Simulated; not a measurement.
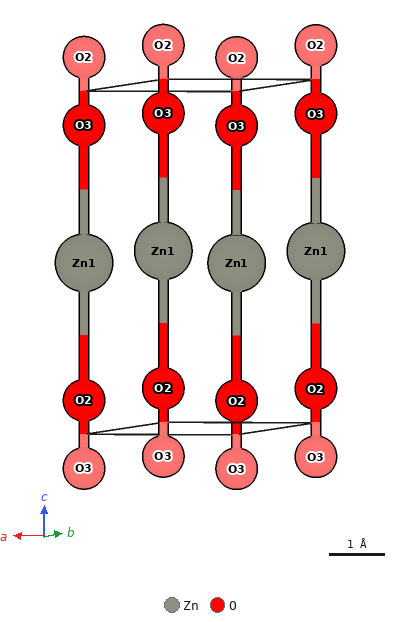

Fig. 1: The input geometry (ball-and-stick view of the cell of the calculation, seen at an oblique angle; neighbours outside the cell are drawn fainter; atoms are numbered from 1 in the order of the input).

Single-point calculation, with input and output: ZnO₂

The run: single-point calculation of ZnO₂ (P6/mmm, 3 atoms in the cell). Method and program: DFT, PBE, plane waves, PAW.

The structure was made by a generator, so it may or may not be a known phase.

**Input**
```yaml
crystal:
  lattice:
    - [2.7799019223, 0.0, 0.0]
    - [-1.3899509612, 2.4074656848, 0.0]
    - [0.0, 0.0, 6.275022202]
  atoms:
    - { symbol: Zn, position: [0.0, 0.0, 0.5] }
    - { symbol: O, position: [0.0, 0.0, 0.099178318], spin: 0.54 }
    - { symbol: O, position: [0.0, 0.0, 0.900821682], spin: 0.54 }
basis:
  ecutwfc: "40 Ry/bohr"
kpoints:
  mp_grid: { grid: [18, 18, 8] }
hamiltonian:
  xc: pbe
scf:
  occupations: { method: gaussian, width: 0.1 }
  max_iter: 80
output:
  forces: true
  eigenvalues: true
  stress: true
magnetization:
  spin_polarized: true
```

Run on 1 thread of Intel Xeon (Granite Rapids), 128 GiB of memory available, shared host.

Launched with:
```bash
dft run input.yaml --threads 1 --pin off --max-ram 2560MiB --backend cpu --events-out ev --progress --plain --runs-dir out
```

**The program's output**
```
Error: YAML parse error: error: line 11 column 12: unknown unit factor `Ry/bohr`
  --> <input>:11:12
   |
 9 |     - { symbol: O, position: [0.0, 0.0, 0.900821682], spin: 0.54 }
10 | basis:
11 |   ecutwfc: "40 Ry/bohr"
   |            ^ unknown unit factor `Ry/bohr`
12 | kpoints:
13 |   mp_grid: { grid: [18, 18, 8] }
   |
```

**Outcome**

| quantity | value |
| --- | --- |
| outcome | refused by the program |
| space group (tolerance 0.01 Å) | P6/mmm (191) |

**Diagnosis**

The input was spoiled on purpose: a cutoff in the wrong unit (`basis.ecutwfc`). The program refused the input: “YAML parse error: error: line 11 column 12: unknown unit factor `Ry/bohr` --> <input>:11:12 | 9 | - { symbol: O, position: [0.0, 0.0, 0.900821682], spin: 0.54 } 10 | basis: 11 | ecutwfc: "40 Ry/bohr" | ^ unknown unit factor `Ry/bohr` 12 | kpoints: 13 | mp_grid: { grid: [18, 18, 8] } |”

Timing: the run behind this (3 atoms in its input) lasted 0.02 s of wall time on one thread of Intel Xeon 6975P-C (Granite Rapids). The machine was shared, so the time is rough. The program was a development build.
